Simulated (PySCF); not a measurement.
# C4H12B2P2: reorganisation energies

Wanted: reorganisation energies for C4H12B2P2 (`C#C[B@H-]1[PH2+][B@H-](CC)[PH2+]1`).

Programs: PySCF 2.14.0, with routines of our own; each step states its level. All values are computed. Atoms count from 0.

### Step 1. The system as given

20 atoms, charge 0, multiplicity 1; geometry from: GFN2-xTB.

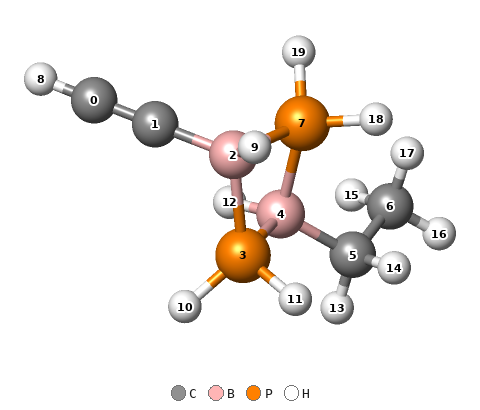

The starting geometry (carbon grey, boron pink, phosphorus orange, hydrogen white).

### Step 2. Optimising the geometry at PBE/def2-SV(P)

Job settings and geometry (Å):

```
{"job": {"xc": "PBE", "basis": "def2-SV(P)", "grid": 1, "kind": "geom"}, "charge": 0, "multiplicity": 1}
C      3.298355    -0.267769     2.239880
C      2.813365    -0.215894     1.141150
B      2.198216    -0.145083    -0.270400
P      0.819703    -1.545651    -0.437762
B     -0.562552    -0.317089     0.222779
C     -1.963544    -0.296543    -0.591927
C     -2.802125     0.937797    -0.258034
P      0.691382     1.124860    -0.243307
H      3.731705    -0.312591     3.197080
H      2.957630    -0.046474    -1.173828
H      1.006183    -2.819498     0.088550
H      0.601562    -1.945682    -1.751662
H     -0.633754    -0.405528     1.406476
H     -2.556168    -1.187093    -0.366815
H     -1.790988    -0.310453    -1.674627
H     -3.045789     0.953114     0.801809
H     -3.732046     0.954782    -0.824317
H     -2.243059     1.845488    -0.488434
H      0.436664     1.692301    -1.486624
H      0.770111     2.317685     0.466976
```

Launch:

```
$ OMP_NUM_THREADS=1 python excited_run.py task.json out
```

The driver reads the jobs from task.json and runs them one after another.

What it wrote:

```text
step   0  E = -890.97545019  max force = 0.045816
step   1  E = -890.98799122  max force = 0.005967
step   2  E = -890.98840566  max force = 0.001496
step   3  E = -890.98860798  max force = 0.002829
step   4  E = -890.98874430  max force = 0.003306
step   5  E = -890.98887914  max force = 0.002413
step   6  E = -890.98894408  max force = 0.000960
step   7  E = -890.98897321  max force = 0.000357
step   8  E = -890.98898796  max force = 0.000506
step   9  E = -890.98899903  max force = 0.000486
step  10  E = -890.98900421  max force = 0.000223
optimisation converged
```

Wall time 2.1 min (1 thread of Arm Neoverse V2, shared host); peak memory 0.58 GiB.

Relaxation path:

| step | energy from step 0 (eV) | largest force component (eV/Å) |
| --- | --- | --- |
| 0 | 0.0000 | 2.3560 |
| 1 | -0.3413 | 0.3068 |
| 2 | -0.3525 | 0.0769 |
| 3 | -0.3580 | 0.1455 |
| 4 | -0.3618 | 0.1700 |
| 5 | -0.3654 | 0.1241 |
| 6 | -0.3672 | 0.0494 |
| 7 | -0.3680 | 0.0184 |
| 8 | -0.3684 | 0.0260 |
| 9 | -0.3687 | 0.0250 |
| 10 | -0.3688 | 0.0115 |

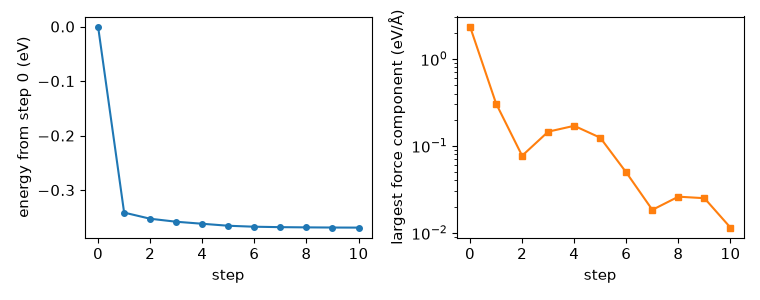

Energy and largest force along the relaxation.

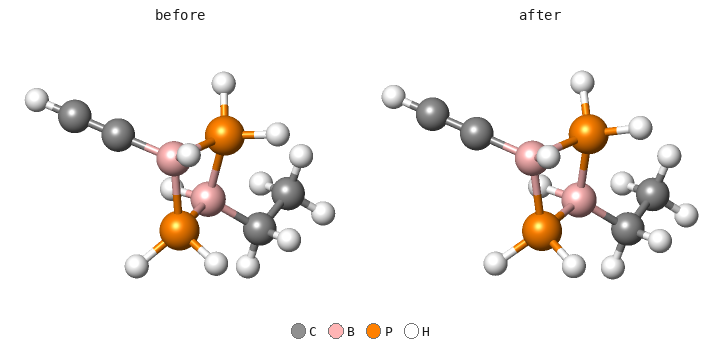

The geometry before (left) and after (right).

Distances of close pairs at the start and the end, largest changes first:

| bond | before (Å) | after (Å) | change (Å) |
| --- | --- | --- | --- |
| B4–H12 | 1.189 | 1.240 | +0.051 |
| B2–H9 | 1.184 | 1.229 | +0.045 |
| P7–H18 | 1.390 | 1.435 | +0.044 |
| P3–H11 | 1.391 | 1.434 | +0.044 |
| B2–P7 | 1.971 | 2.014 | +0.043 |
| P7–H19 | 1.391 | 1.433 | +0.042 |
| P3–H10 | 1.391 | 1.433 | +0.042 |
| B2–P3 | 1.972 | 2.013 | +0.041 |

The final coordinates are the input of the step that follows.

| at the end point | value |
| --- | --- |
| point group (found at 0.08 Å tolerance) | C1 |
| rotational constants (GHz, main isotopes) | 2.274, 0.781, 0.692 |
| dipole moment (D) | 1.42 |

### Step 3. Relaxation after adding or removing an electron (C4H12B2P2+ (doublet)): UKS PBE/def2-SV(P)

Job settings and geometry (Å):

```
{"job": {"kind": "ionopt", "ions": [1], "xc": "PBE", "basis": "def2-SV(P)", "grid": 1}, "charge": 1, "multiplicity": 2}
C      2.905063    -0.203483     2.877090
C      2.419992    -0.164123     1.747064
B      1.783132    -0.111472     0.338469
P      0.329973    -1.484540     0.100477
B     -1.096663    -0.175657     0.564266
C     -2.543112    -0.156216    -0.135413
C     -3.416738     1.029429     0.306158
P      0.284377     1.228806     0.228493
H      3.351311    -0.237812     3.862906
H      2.541418    -0.054655    -0.627034
H      0.407933    -2.701671     0.852633
H      0.290726    -2.002784    -1.236490
H     -1.071391    -0.227557     1.802688
H     -3.066097    -1.110434     0.114676
H     -2.448986    -0.152897    -1.247714
H     -3.577582     1.025056     1.407716
H     -4.419133     1.020270    -0.179585
H     -2.938968     2.004439     0.052519
H      0.227949     1.871848    -1.052721
H      0.330959     2.368868     1.094881
```

With the program's defaults for keys left out, this is: UKS PBE/def2-SV(P) geometry optimisation of the ion from the geometry of its parent, gas phase.

What it wrote:

```text
step       E/Eh        max force   <S^2>
  0    -890.68275520   0.046205   0.7522
  1    -890.69194610   0.005369   0.7524
  2    -890.69267951   0.002877   0.7524
  3    -890.69301692   0.002883   0.7523
  4    -890.69322096   0.002351   0.7523
  5    -890.69334173   0.001369   0.7523
  6    -890.69343474   0.001326   0.7523
  7    -890.69351301   0.000982   0.7523
  8    -890.69357042   0.000802   0.7524
  9    -890.69360676   0.000701   0.7524
 10    -890.69362411   0.000557   0.7524
 11    -890.69362971   0.000562   0.7524
 12    -890.69362994   0.000371   0.7523
optimisation converged
```

Run time: 3.9 min. Hardware: 1 thread of Arm Neoverse V2, shared host; peak memory 0.6 GiB.

In short:

| quantity | value |
| --- | --- |
| geometry moved (RMSD) | 0.388 Å |
| ⟨S²⟩ | 0.752 |

Bonds of the start that changed most:

| bond | start (Å) | end (Å) |
| --- | --- | --- |
| C1–B2 | 1.547 | 1.515 |
| B4–C5 | 1.607 | 1.628 |
| B2–H9 | 1.229 | 1.239 |
| C0–C1 | 1.230 | 1.240 |
| P7–B2 | 2.014 | 2.005 |
| P7–H18 | 1.435 | 1.429 |

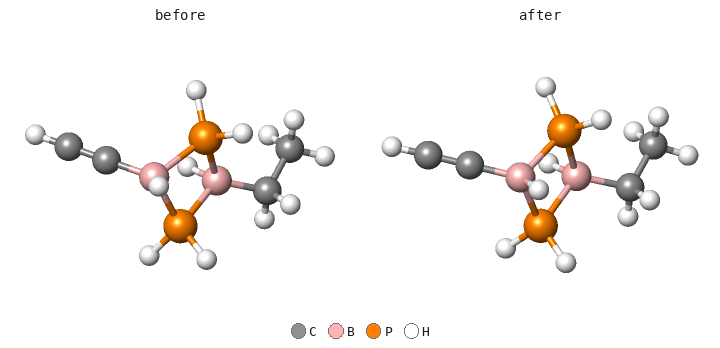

Before and after.

Mulliken spin populations:

C0 0.25; C1 0.04; B2 0.04; P3 0.18; B4 0.09; C5 0.10; C6 0.03; P7 0.15; H8 -0.01; H9 0.10; H10 -0.01; H11 -0.01; H12 0.03; H13 0.01; H14 0.00; H15 0.00; H16 0.02; H17 0.00; H18 -0.01; H19 -0.01

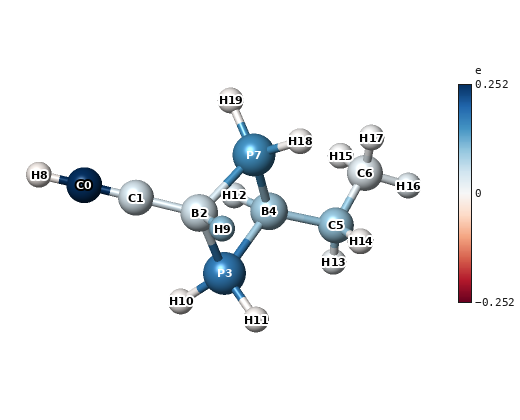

Mulliken spin populations, as colours on the atoms.

### Step 4. Reorganisation energies: UKS PBE/def2-SV(P)

Settings changed since step 3:

```diff
@@ -1,2 +1,2 @@
-{"job": {"kind": "ionopt", "ions": [1], "xc": "PBE", "basis": "def2-SV(P)", "grid": 1}, "charge": 1, "multiplicity": 2}
+{"job": {"kind": "reorg", "ions": [1], "xc": "PBE", "basis": "def2-SV(P)", "grid": 1}, "charge": 0, "multiplicity": 1}
 C      2.905063    -0.203483     2.877090
```

Level: UKS PBE/def2-SV(P) four-point reorganisation energy, gas phase.

What it wrote:

```text
final grid: 73568 points
cycle   1  E = -890.8320897992  dE =  4.218e-01  |g| = 6.865e-01  |ddm| = 4.665e+00
cycle   2  E = -890.5280333875  dE =  3.041e-01  |g| = 1.183e+00  |ddm| = 3.133e+00
cycle   3  E = -890.9631838182  dE = -4.352e-01  |g| = 3.076e-01  |ddm| = 2.146e+00
cycle   4  E = -890.9854057931  dE = -2.222e-02  |g| = 1.123e-01  |ddm| = 3.624e-01
cycle   5  E = -890.9886650395  dE = -3.259e-03  |g| = 3.222e-02  |ddm| = 1.556e-01
cycle   6  E = -890.9889783206  dE = -3.133e-04  |g| = 8.598e-03  |ddm| = 6.293e-02
cycle   7  E = -890.9890031346  dE = -2.481e-05  |g| = 1.749e-03  |ddm| = 1.689e-02
cycle   8  E = -890.9890041547  dE = -1.020e-06  |g| = 3.893e-04  |ddm| = 3.711e-03
cycle   9  E = -890.9890042090  dE = -5.423e-08  |g| = 8.774e-05  |ddm| = 9.282e-04
cycle  10  E = -890.9890042111  dE = -2.107e-09  |g| = 3.465e-05  |ddm| = 2.067e-04
cycle  11  E = -890.9890042115  dE = -3.872e-10  |g| = 6.024e-06  |ddm| = 6.284e-05
converged SCF energy = -890.9890042115

hole transfer: vertical 8.2944 eV, relaxation of the ion converged
  adiabatic 8.0375 eV, lambda(ion) 0.2568, lambda(parent) 0.2634, total 0.5202 eV
```

Wall time 10 s (1 thread of Arm Neoverse V2, shared host); peak memory 0.6 GiB.

### Step 5. Summary of results

| quantity | value |
| --- | --- |
| point group | C1 |
| rotational constants (main isotopes) | 2.27, 0.78, 0.69 GHz |
| geometry moved (RMSD) (step 3, UKS PBE/def2-SV(P)) | 0.388 Å |
| hole reorganisation energy (step 4, UKS PBE/def2-SV(P)) | 0.5202 eV |

Over 10 steps the energy fell by 0.369 eV; of the close pairs, B4–H12 changed most, 1.189 to 1.240 Å. No frequency check was run at this level, so the end point may be a saddle. In step 3 (relaxation after adding or removing an electron), among the bonds C1–B2 changes most, from 1.547 to 1.515 Å. The atoms move far more than that, so angles or torsions carry the main change.
